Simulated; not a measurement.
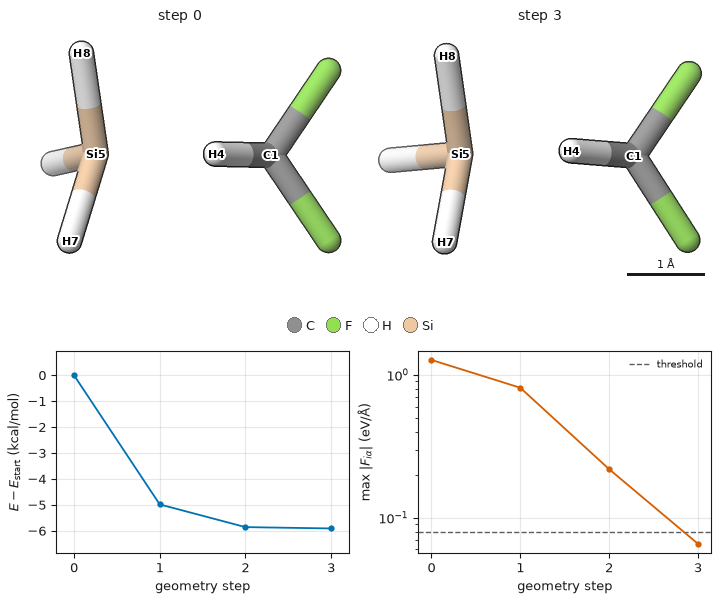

First and last geometry of a constrained relaxation of CH₄F₂Si, with the history of the run. Style: stick. Shown face on.

The reaction that was planned forms C1–H4, C1–Si5 and breaks H4–Si5 (atoms numbered from 1 in input order).

Computed with RKS PBE0-D4/def2-SVP. (held fixed: the distance between atoms 1 (C) and 4 (H), the distance between atoms 1 (C) and 5 (Si), the distance between atoms 4 (H) and 5 (Si), counting from 1; force threshold 0.08 eV/Å; at most 120 steps)

Q: What do the curves and the structures tell?

A: It converged. The atom that moves furthest after the best rigid fit is an H atom (0.30 Å). Largest moves by element: H 0.30 Å, Si 0.16 Å, F 0.10 Å, C 0.10 Å. Near-neighbour distances that change, for instance: H–Si 1.457 → 1.502 Å, C–F 1.348 → 1.315 Å. Among the angles between lasting bonds that change: H–Si–H 117.2° → 110.7°, F–C–H 112.7° → 116.2°. The energy falls by 5.91 kcal/mol in 3 geometry steps. The largest force component left free by the constraints goes from 1.3 to 0.066 eV/Å.

Run time: the PBE0-D4/def2-SVP run behind this (8 atoms in its input) took 7.5 s (wall time) on 2 threads of Arm Neoverse V1. The command was `dft run in.yaml --threads 2 --pin off --events-out ev --progress --plain --max-ram 4352MiB`. The host was shared, so the time is rough. The program was a development build.
